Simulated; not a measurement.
# LiBr (model cell, started as zinc blende): from the cell to its phonons, part 3 of 3

How does LiBr (model cell, started as zinc blende) vibrate, and is this structure a minimum?

DFT PBEsol, scalar-relativistic, plane waves, PAW; PAW set soft_1.

So far. Step 3 (Relaxing to small forces for the phonons): The forces vanish by symmetry and the pressure is 0.000 GPa, within the tolerances set. The cell now holds 24.49 Å³/atom. Step 4 (Zone-centre response): Before it was imposed, the acoustic sum rule was missed by 2.4e-5 eV/Å² and the charge sum rule by 1.0e-5 e. Small misses are needed for a sound result but don't prove that mesh and cutoff are converged. The lowest optical mode is real, 291 cm⁻¹. The relaxed cell has a = 5.808 Å (conventional setting).

The structure was built from a prototype and need not be the compound's stable phase.

### Step 5. The dispersion

Stability and thermal properties need the whole zone. Linear response on a 4×4×4 q mesh gives force constants as far as a supercell of that size would, and the tensors from the zone-centre run are typed in so that the long-range dipole term is interpolated apart.

Input file input.yaml:

```yaml
crystal:
  lattice:
    - [0.0, 2.9039360575, 2.9039360575]
    - [2.9039360575, 0.0, 2.9039360575]
    - [2.9039360575, 2.9039360575, 0.0]
  atoms:
    - { symbol: Li, position: [0.0, 0.0, 0.0] }
    - { symbol: Br, position: [0.25, 0.25, 0.25] }
kpoints:
  mp_grid: { grid: [8, 8, 8] }
hamiltonian:
  xc: pbesol
  pseudopotentials: { kind: paw, paw: { folder: soft_1 }, xc_functional: pbe }
scf:
  occupations: { method: fixed }
output:
  eigenvalues: true
phonons:
  method: dfpt
  qmesh: [4, 4, 4]
  temperatures: { t_max: 1000, t_step: 50 }
  qpath:
    path:
      - [[0.0, 0.0, 0.0], [-0.5, -0.5, 0.0], [-0.375, -0.375, 0.25]]
      - [[-0.375, 0.0, 0.375], [0.0, 0.0, 0.0], [0.0, 0.0, 0.5], [-0.5, -0.25, 0.25], [-0.5, -0.5, 0.0]]
    npoints: 10
  non_analytic_term:
    high_frequency_dielectric_tensor: [[2.84, 0.0, 0.0], [0.0, 2.84, 0.0], [0.0, 0.0, 2.84]]
    born_effective_charges:
      - { species: Li, tensor: [[1.0174, 0.0, 0.0], [0.0, 1.0174, 0.0], [0.0, 0.0, 1.0174]] }
      - { species: Br, tensor: [[-1.0174, 0.0, 0.0], [0.0, -1.0174, 0.0], [0.0, 0.0, -1.0174]] }
    source: "zone-centre run at this cell"
```

The run is started by

```console
$ dft run input.yaml --threads 4 --pin off --max-ram 10240MiB --backend cpu --events-out ev --progress --plain --runs-dir out
```

Numbers of over 12 decimals in the logs are rounded to 6 here.

Output:

```text
Warning: phonons: the dynamical matrix that this run interpolates holds no multipole term above the dipole-dipole one, and a site of this crystal is no centre of inversion, so its interpolated transverse optical and acoustic branches and sound speeds can stay off near Gamma, and the density of states and the thermodynamics with them. What a run solves at a wave vector of phonons.qpoints, Gamma apart, where the deck admits one, is free of this, and under fd what a larger phonons.supercell samples
[...]
Crystal: 2 atoms, lattice volume = 48.977 Å³
Basis set: ecut = 420 eV, 941 PW (Γ), exchange–correlation on 60×60×60 points (8 copies of the dense FFT grid, shifted against one another)
Bands: 9, of which v1, the nominal top of the filled ones, is band 5 counted from 1 (4 counted from 0)
Symmetry: 24 space group operations
k-points: 29 of 512 (time reversal used)
[...]
SCF iter   1: F=—  HF=-2942.632127 eV  |F-HF|=—  |Δ(HF+E_count)|=         —  Δρ=2.51e-2  dr2=3.20e-1  ethr=3.10e-3  ⟨swp⟩=4.9  Hψ=1520  notcnv=0  defer=17
[...]
SCF iter   8: F=-2942.564299 eV  HF=-2942.564299 eV  |F-HF|=5.91e-12  |Δ(HF+E_count)|=  1.84e-10  Δρ=7.23e-8  dr2=2.16e-12  ethr=1.00e-12  ⟨swp⟩=8.1  Hψ=1600  notcnv=0
SCF 1 converged in 8 iterations: F = -2942.564299 eV  dr2 = 2.16e-12
[...]
NSCF: frozen V_eff on 29 k-points
[...]
DFPT response loops at q = (0, 0, 0) (fractional): preconditioner auto → none (the input reference at scf.mixing.eps_inf says where Resta's filter doesn't serve); β = 0.50; Broyden in place of MSR1
[...]
SCF converged after 8 iterations
Free energy (F): -2942.564299 eV
[...]
Internal energy: -2942.564299 eV  (E = F + TS)
E sigma→0 (E₀):  -2942.564299 eV
Fermi energy:    0.267201 eV
[...]
--- Band table (eV; the first three rows and the last of 29) ---
[...]
--- Phonons (Γ-DFPT): 2 representative perturbations + reference (Σ response iterations 6) ---
  ASR residual: 2.211e-5 → 0.000e0 eV/Å²; symmetrization residual: 5.559e-7 eV/Å²
  ASR residual per site (eV/Å²): 2.21e-5 2.07e-7
  Γ frequencies (cm⁻¹): 0.00 0.00 0.00 291.37 291.37 291.37
--- Phonons (arbitrary-q DFPT): 8 irreducible q on the 4×4×4 mesh ---
  q = [0.0000, 0.0000, 0.0000] (star 1, of the zone-centre solve; hermiticity 5.58e-7, symmetrization 3.26e-13): -0.00 0.00 0.00 291.37 291.37 291.37
  q = [0.0000, 0.0000, 0.2500] (star 8, 2 solved perturbations on 288 of 512 k-point pairs; hermiticity 2.38e-7, symmetrization 1.26e-13): 29.09 29.09 77.51 290.27 290.27 365.96
[...]
q = [0.0000, 0.2500, 0.2500] (star 6, 4 solved perturbations in 528 linear systems a pass and spin channel, the states on 164 of 512 k-point pairs; hermiticity 3.23e-7, symmetrization 4.94e-14): 44.34 44.34 77.24 287.95 287.95 372.69
[...]
sum rule: each row above includes the acoustic sum rule's correction from the zone centre's row sums; it moved no ω² by more than (0.93 cm⁻¹)²
  mesh force constants: q→R imaginary residual 1.70e-18; ASR residual 2.211e-5 → 0.000e0 eV/Å²; symmetrization residual 1.776e-15 eV/Å²
  interpolated dispersion: 63 rows × 6 modes
  density of states and harmonic sums: on the 20×20×20 q-mesh, interpolated from the force constants of a 4×4×4 supercell (with the dipole–dipole term of supplied tensors)
  largest difference from the sums on the solved wave vectors: F 1.30e-2 eV, S 1.70e-5 and C_V 3.99e-6 eV/K
  zero-point energy: 0.070639 eV/cell   skipped modes (ω ≤ 0): 3   left out of the sums: 6.25e-5 of the cell's modes: C_V's classical limit lies that fraction below 3 k_B per atom; for a crystal, a wire or a layer, F and S can be off by more, and a phonons.interpolated_qmesh denser along its periods is the remedy for the sampling
```

Run time: 38 s. Hardware: 4 threads of Arm Neoverse V2, shared host; peak memory 0.69 GiB.

Numbers from this step:

| Property | Result |
| --- | --- |
| sum-rule residual before enforcement | 2.21e-5 eV/Å² |
| lowest frequency on the path | 0 cm⁻¹ |
| highest frequency on the path or at a solved wavevector | 377.1 cm⁻¹ |
| mean frequency | 189.9 cm⁻¹ |
| Debye temperature (second moment) | 422 K |
| logarithmic mean frequency | 140 cm⁻¹ |
| lowest mode on the q mesh (acoustic modes at Γ apart) | 29.09 cm⁻¹ |
| zero-point energy per atom | 35.32 meV |
| heat capacity at 300 K | 22.72 J/(mol atoms K) |
| vibrational entropy at 300 K | 36.05 J/(mol atoms K) |
| edges of the widest gap between branches, on path and mesh | 112, 284.9 cm⁻¹ |

Frequencies (cm⁻¹) solved at each irreducible wavevector; negative means imaginary. Frequencies by wavevector, by row:

```
q in reciprocal lattice units  star  mode 1  mode 2  mode 3  mode 4  mode 5  mode 6
                        0 0 0     1       0       0       0   291.4   291.4   291.4
                     0 0 0.25     8    29.1    29.1    77.5   290.3   290.3     366
                     0 0 -0.5     4    39.7    39.7     112   289.9   289.9   353.3
                  0 0.25 0.25     6    44.3    44.3    77.2   287.9   287.9   372.7
                  0 0.25 -0.5    24    52.3    70.2   103.9   287.2   293.4   350.7
                 0 0.25 -0.25    12    42.2    71.2    95.8   289.1   295.8   346.9
                  0 -0.5 -0.5     3    60.6    60.6   111.6   284.9   284.9   369.1
              0.25 -0.5 -0.25     6    73.5    74.8   103.6     285   301.5   338.2
```

Interpolated from a 4×4×4 q mesh, with the LO-TO term (at Γ the limit along the path; where Γ stands inside the path, tables give the limit on arrival). Phonon branches along the path, in cm⁻¹:

```
    point  branch 1  branch 2  branch 3  branch 4  branch 5  branch 6
        Γ         0         0         0       291       291       377
        X        61        61       112       285       285       369
        U        55        80       106       287       292       349
jump to K        55        80       106       287       292       349
        Γ         0         0         0       291       291       377
        L        40        40       112       290       290       353
        W        74        75       104       285       302       338
        X        61        61       112       285       285       369
```

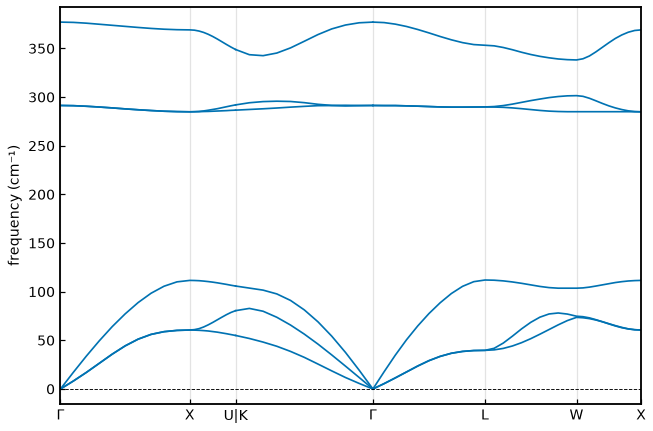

Phonon branches along the path.

The phonon density of states has structure finer than the step of the table below, so its rows give means over 25 cm⁻¹, whole bins alone (the curve runs from 2.5 to 378 cm⁻¹). Peaks (cm⁻¹: height): 57.5: 0.0565, 102.5: 0.0658, 287.5: 0.193, 347.5: 0.0418.

Tetrahedra on a 20×20×20 mesh, mean over bins of 5 cm-1. Interpolated from a 4×4×4 q mesh. The phonon density of states by wavenumber; means over each step:

```
wavenumber (cm⁻¹)  phonon density of states (1/cm⁻¹/cell)
               25                                  0.0102
               50                                  0.0474
               75                                  0.0298
              100                                  0.0317
              125                                  4.6e-4
              150                                       0
              175                                       0
              200                                       0
              225                                       0
              250                                       0
              275                                  0.0214
              300                                  0.0586
              325                                  2.3e-4
              350                                  0.0309
```

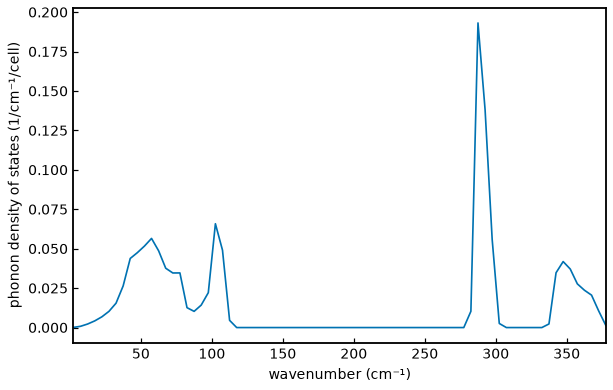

Phonon density of states against wavenumber.

The partial phonon density of states has structure finer than the step of the table below, so its rows give means over 25 cm⁻¹, whole bins alone (the curve runs from -10 to 398 cm⁻¹). Peaks (cm⁻¹: height): Br 59.3: 0.0509, 105.5: 0.0604, 290.2: 0.0114; Li 290.2: 0.148, 346.7: 0.0399.

Phonopy on the run's constants, 17x17x17 mesh, Gaussian sigma 2.9 cm-1. Interpolated from a 4×4×4 q mesh. Partial phonon density of states against wavenumber; means over each step; values in 1/cm⁻¹/cell:

```
wavenumber (cm⁻¹)       Br       Li
               25  0.00981   8.1e-4
               50   0.0434  0.00328
               75   0.0283  0.00176
              100   0.0308   4.0e-4
              125   9.8e-4   5.3e-6
              150        0        0
              175        0        0
              200        0        0
              225        0        0
              250        0        0
              275  0.00168   0.0216
              300  0.00384   0.0529
              325   2.0e-6   6.9e-4
              350   4.0e-4   0.0298
              375   3.6e-4  0.00872
```

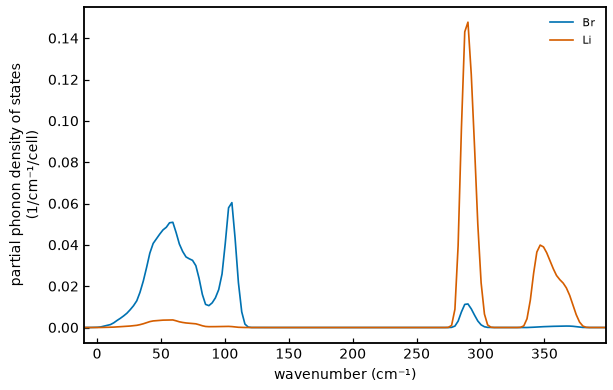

Partial phonon density of states against wavenumber.

Second derivatives of the energy by pair, one row for each kind of neighbour of each atom listed. Each entry sums the pair over the periodic images of the supercell that the q mesh stands for, and in a polar crystal it holds the long-range dipole part too. Force constants by pair, by row:

```
atom  neighbour  distance (Å)  third of the trace (eV/Å²)  along the pair's line (eV/Å²)
 Li1     itself             0                       2.382                              –
 Li1         Br         2.515                      -0.582                         -1.405
 Li1         Li         4.107                     -0.0026                        -0.1821
 Li1         Br         4.816                     -0.0058                         0.0727
 Li1         Li         5.808                     -0.0011                        -0.0388
 Li1         Br         6.329                      0.0179                         0.0722
 Li1         Li         7.113                     -0.0096                        -0.0381
 Br2     itself             0                       2.866                              –
 Br2         Li         2.515                      -0.582                         -1.405
 Br2         Br         4.107                     -0.0471                        -0.2473
 Br2         Li         4.816                     -0.0058                         0.0727
 Br2         Br         5.808                    -1.00e-4                        -0.0372
 Br2         Li         6.329                      0.0179                         0.0722
 Br2         Br         7.113                     -0.0059                        -0.0316
```

Harmonic thermodynamic functions per atom, from the density of states. Interpolated from a 4×4×4 q mesh. Thermodynamic functions, by row:

```
T (K)  F_vib (meV/atom)  S (J/mol-atom/K)  C_V (J/mol-atom/K)
    0             35.32                 0                   0
   50             33.96             7.007               9.199
  100             28.16             15.04               14.39
  200               5.9             27.24               20.53
  300            -27.14             36.05               22.72
  400            -68.11             42.73               23.64
  500            -115.2             48.06               24.09
  600            -167.4             52.48               24.34
  700            -223.8             56.24                24.5
  800            -283.8             59.52                24.6
  900            -347.1             62.42               24.67
 1000            -413.1             65.02               24.72
```

Harmonic mean-square displacement, third of the trace. Interpolated from a 4×4×4 q mesh. Mean square displacements, by row:

```
T (K)  Li1 U_eq (Å²)  Br2 U_eq (Å²)
    0        0.01002        0.00349
  100        0.01729         0.0115
  300        0.04007         0.0332
  600        0.07735        0.06614
```

Symmetry leaves 8 wavevectors to solve. The lowest mode among them, the acoustic zeros apart, lies at q = (0, 0, 0.25) and is real, 29.1 cm⁻¹.

### Step 6. Isotope substitution, element Br, natural mass 79.904 amu

An isotope changes the mass and not the force constants, so no new electronic calculation is needed; the shifts show which modes move this element.

The same force constants with the mass of Br changed from 79.904 to 80.916 u (phonopy, no LO-TO term). Both lists are sorted by frequency; levels can cross, so a row need not hold one and the same mode. Modes under 3 cm⁻¹ are left out. Isotope shifts, by row:

```
          q  rank  natural mass (cm⁻¹)  changed mass (cm⁻¹)
      0 0 0     4                291.4                291.2
      0 0 0     5                291.4                291.2
      0 0 0     6                291.4                291.2
   0 0 0.25     1                29.09                28.92
   0 0 0.25     2                29.09                28.92
   0 0 0.25     3                77.51                77.05
   0 0 0.25     4                290.3                290.1
   0 0 0.25     5                290.3                290.1
   0 0 0.25     6                  366                365.9
   0 0 -0.5     1                39.71                39.48
   0 0 -0.5     2                39.71                39.48
   0 0 -0.5     3                  112                111.3
   0 0 -0.5     4                289.9                289.7
   0 0 -0.5     5                289.9                289.7
   0 0 -0.5     6                353.3                353.3
0 0.25 0.25     1                44.34                44.08
0 0.25 0.25     2                44.34                44.08
0 0.25 0.25     3                77.24                76.78
0 0.25 0.25     4                287.9                287.8
0 0.25 0.25     5                287.9                287.8
0 0.25 0.25     6                372.7                372.6
```

A mode of this element alone would shift by -0.63 %. The highest zone-centre frequency without the field goes from 291.4 to 291.2 cm⁻¹ (-0.1 %). The product of the frequency ratios over all optical modes at Γ is 0.998; the product rule, (m/m′)^(3k/2) (M′/M)^(3/2) with k = 1 such atoms and M the mass of the cell, gives 0.999.

### Step 7. Another isotope, element Li, natural mass 6.94 amu

The same for Li, from 6.94 to 6.02 u.

The same force constants with the mass of Li changed from 6.940 to 6.015 u (phonopy, no LO-TO term). Both lists are sorted by frequency; levels can cross, so a row need not hold one and the same mode. Modes under 3 cm⁻¹ are left out. Isotope shifts, by row:

```
          q  rank  natural mass (cm⁻¹)  changed mass (cm⁻¹)
      0 0 0     4                291.4                311.3
      0 0 0     5                291.4                311.3
      0 0 0     6                291.4                311.3
   0 0 0.25     1                29.09                29.24
   0 0 0.25     2                29.09                29.24
   0 0 0.25     3                77.51                77.76
   0 0 0.25     4                290.3                310.2
   0 0 0.25     5                290.3                310.2
   0 0 0.25     6                  366                391.8
   0 0 -0.5     1                39.71                39.91
   0 0 -0.5     2                39.71                39.91
   0 0 -0.5     3                  112                112.1
   0 0 -0.5     4                289.9                309.8
   0 0 -0.5     5                289.9                309.8
   0 0 -0.5     6                353.3                379.4
0 0.25 0.25     1                44.34                44.56
0 0.25 0.25     2                44.34                44.56
0 0.25 0.25     3                77.24                77.47
0 0.25 0.25     4                287.9                307.8
0 0.25 0.25     5                287.9                307.8
0 0.25 0.25     6                372.7                399.1
```

A mode of this element alone would shift by +7.41 %. The highest zone-centre frequency without the field goes from 291.4 to 311.3 cm⁻¹ (+6.8 %). The product of the frequency ratios over all optical modes at Γ is 1.219; the product rule, (m/m′)^(3k/2) (M′/M)^(3/2) with k = 1 such atoms and M the mass of the cell, gives 1.220.

### Step 8. What came out

| Property | Result |
| --- | --- |
| space group after relaxation (within 0.01 Å) | F-43m |
| volume per atom | 24.5 Å³ |
| gap on the k-mesh | 4.85 eV |
| highest optical mode at the zone centre (no LO-TO term) | 291 cm⁻¹ |
| top of the zone-centre spectrum with the field | 377 cm⁻¹ |
| lowest optical zone-centre mode | 291 cm⁻¹ |
| mean high-frequency dielectric constant | 2.84 |
| mean static dielectric constant | 4.76 |
| largest Born charge (third of the trace) | 1.02 e |
| lowest mode on the q mesh (acoustic modes at Γ apart) | 29.1 cm⁻¹ |
| highest frequency on the path or at a solved wavevector | 377 cm⁻¹ |
| zero-point energy per atom | 35.3 meV |
| heat capacity at 300 K | 22.7 J/(mol atoms K) |
| vibrational entropy at 300 K | 36.1 J/(mol atoms K) |
| Debye temperature (second moment) | 422 K |
| imaginary modes on the 4×4×4 q mesh | none |

What this shows: The structure is a minimum as far as tested: no mode is imaginary at the 8 irreducible wavevectors of the 4×4×4 mesh, and the softest away from the acoustic zeros lies at 29 cm⁻¹. Without the field, the optical modes at Γ form one degenerate level at 291 cm⁻¹. The highest mode in this list at Γ, 291.4 cm⁻¹, is mostly motion of Li (92 % of the kinetic energy). With the macroscopic field of the longitudinal modes the top of the zone-centre spectrum lies at 377 cm⁻¹, against 291 cm⁻¹ without it. Lattice motion raises the mean dielectric constant from 2.84 to 4.759. The strongest infrared line is at 291 cm⁻¹. Averaged over orientations, the strongest Raman line at 532 nm and 300 K is at 291 cm⁻¹, among the modes without the field; their longitudinal partners can be Raman active too. On the path and the mesh, the widest gap between branches runs from 112 to 285 cm⁻¹. The program warns that the interpolation holds no quadrupole term, so branches close to Γ can be off in this crystal. The PAW files were made for PBE and serve the other functionals too. The starting cell was built on a prototype and not taken from a measurement, so the phase need not exist. These are harmonic frequencies at zero temperature: anharmonic shifts, linewidths and thermal expansion are left out.

[Logs are printed without paths, hosts, clocks, repeated set-up lines and the standing remarks that a program may print on its own settings, such as how far it seeks lower states.]

[Hosts, paths, dates, database ids (printed as entryN), source tags and the programs' standing remarks are cut or masked in the printed files.]
